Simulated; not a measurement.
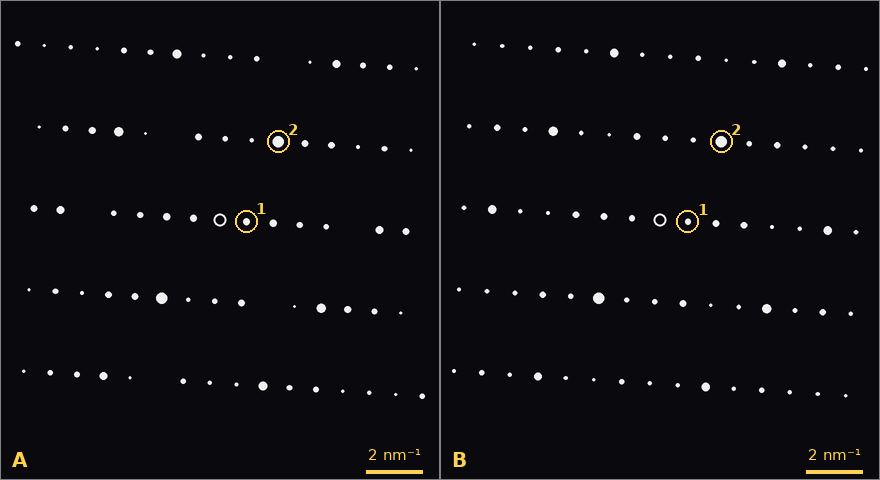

Kinematic electron diffraction patterns (300 kV, B = 0.5 Å², same scale) along [110] of the run's own cell, for the start and the end of one relaxation of Zn2Br3 with the program, DFT PBE, scalar-relativistic, plane waves, PAW. k mesh 12×12×4. The start is a generated model structure, and the relaxation ends in the nearest stationary point of its symmetry, not necessarily the ground state. Spot 1 is 0 0 -1 and spot 2 is -1 1 -2 in both.

Start structure:

```yaml
crystal:
  lattice:
    - [3.90927, 0.00000, 0.00000]
    - [-1.95463, 3.38552, 0.00000]
    - [0.00000, 0.00000, 9.88244]
  atoms:
    - { symbol: Zn, position: [0.33333, 0.66667, 0.17892] }
    - { symbol: Zn, position: [0.66667, 0.33333, 0.82108] }
    - { symbol: Br, position: [0.00000, 0.00000, 0.00000] }
    - { symbol: Br, position: [0.33333, 0.66667, 0.68169] }
    - { symbol: Br, position: [0.66667, 0.33333, 0.31831] }
```

Which pattern belongs to the start structure, and which to the relaxed one?

Answer. B is the start: its cell gives d(1) = 9.882 Å, d(2) = 2.793 Å and an angle of 55.6°. A is the relaxed structure, with d(1) = 10.409 Å (+5.3 %), d(2) = 2.846 Å (+1.9 %) and 56.9°.

Name reflections whose intensity changes strongly on relaxation.

Answer. 0 0 7 goes from 1.9 to 13 % of the strongest spot; 1 -1 -5 goes from 2.5 to 14 % of the strongest spot; 1 -1 3 goes from 3.6 to 13 % of the strongest spot.

Summarise the relaxation behind the change.

Answer. The volume changed by +6.1 % to 27.76 Å³ an atom; with the mean shift removed, the atoms moved by up to 0.17 Å relative to the cell; the space group stayed P-3m1 (No. 164); the free energy fell by 1.7 meV an atom. Relaxed cell: a = 3.924 Å, b = 3.924 Å, c = 10.409 Å, α = 90.00°, β = 90.00°, γ = 120.00°.

Cost: the PBE cell relaxation behind this (5 atoms in its input) took 61 s of wall time on one thread of Intel Xeon 6975P-C (Granite Rapids), with a peak memory of 0.55 GiB. The command was `dft run input.yaml --threads 1 --pin off --max-ram 2560MiB --backend cpu --events-out ev --progress --plain --runs-dir out`. The host was shared with other jobs. The program was a development build.
